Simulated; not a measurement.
## Electronic structure of BF₃ in real space

Input file:

```
crystal:
  periodic: [false, false, false]
  atoms:
    - { symbol: B, position_ang: [0.0, 0.0, 0.0] }
    - { symbol: F, position_ang: [0.0, 0.0, 1.32] }
    - { symbol: F, position_ang: [1.1431, 0.0, -0.66] }
    - { symbol: F, position_ang: [-1.1431, 0.0, -0.66] }
basis:
  gaussian: { orbitals: def2-SVPD }
hamiltonian:
  xc: b3lyp
  dispersion: d4
relax:
  f_tol: 0.02
  max_steps: 40
output:
  orbitals: {}
```

Launched as:

```sh
dft run input.yaml --threads 2 --pin off --max-ram 3072MiB --backend cpu --events-out ev --progress --plain --runs-dir out
```

The fields are those of the run's last geometry, not of the input's.

Level of theory: RKS B3LYP-D4/def2-SVPD.

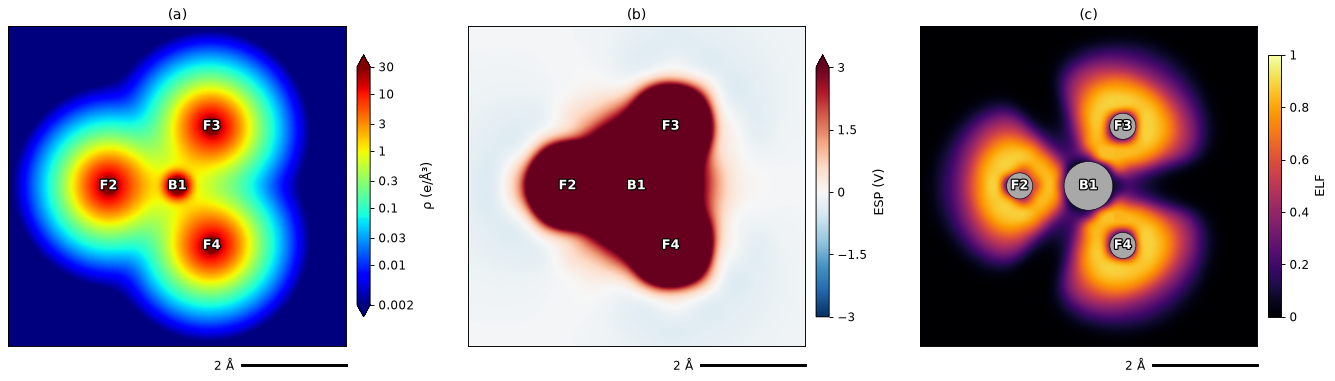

Figure 1. (a) electron density; (b) electrostatic potential; (c) ELF on the molecular plane. Grey discs cover the atomic cores in the ELF map.

Question: Read the bonding off the picture.

Answer:
- The section cuts through B and F sites.
- B–F (1.32 Å): ρ at the midpoint is about 2.2 e/Å³; the ELF peaks at about 0.85 between the atoms; a polar covalent bond.
- The ELF also peaks beside F4, F2 and F3, away from the bonds: lone-pair regions.
- In this plane, outside the dense part of the molecule, the potential is most negative (−0.4 V) near F2, F3 and F4.

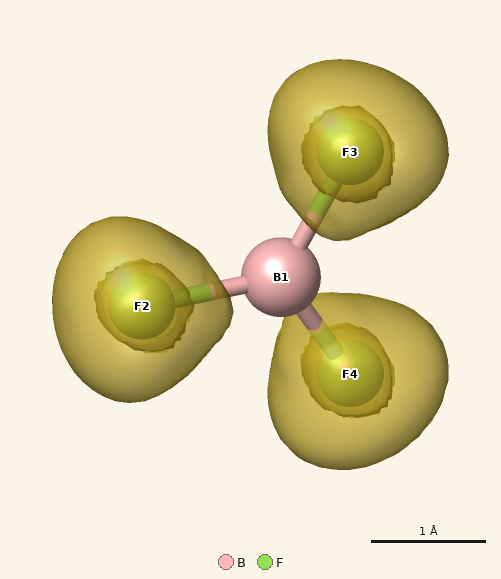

Figure 2. Isosurface of the electron localisation function at 0.75 (yellow), seen at a tilt. Only the valence region is drawn (cores and ρ < 0.01 e/Å³ removed).

Question: Describe the localisation domains.

Answer: The ELF exceeds this value in three regions on F in which the atom's valence shell and bonds are merged.

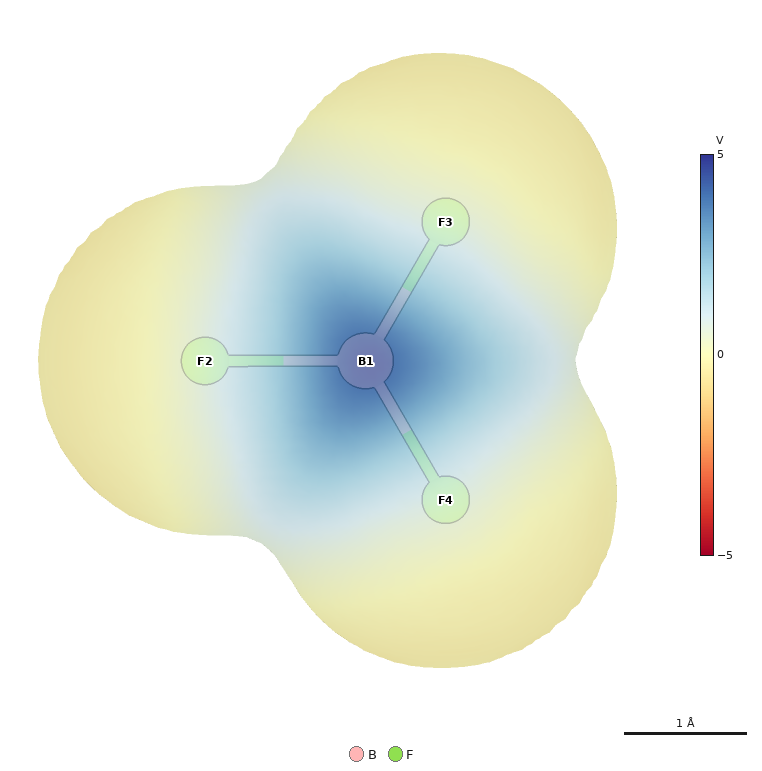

Figure 3. The molecular electrostatic potential painted on the density surface at 0.004 e/bohr³, seen across its widest extent; the colour scale runs from red (negative) to blue (positive).

Question: Where is the surface potential most negative and most positive?

Answer: The most negative region (about −0.4 V, or −9 kcal/mol for a unit charge) lies over F2, F3 and F4, the most positive (about +4.1 V, or +95 kcal/mol for a unit charge) over B1.

The B3LYP-D4/def2-SVPD relaxation behind this (4 atoms in its input) took 4.1 s of wall time on 2 threads of Arm Neoverse V1, with a peak memory of 0.14 GiB. The host was shared, and the program was a development build.
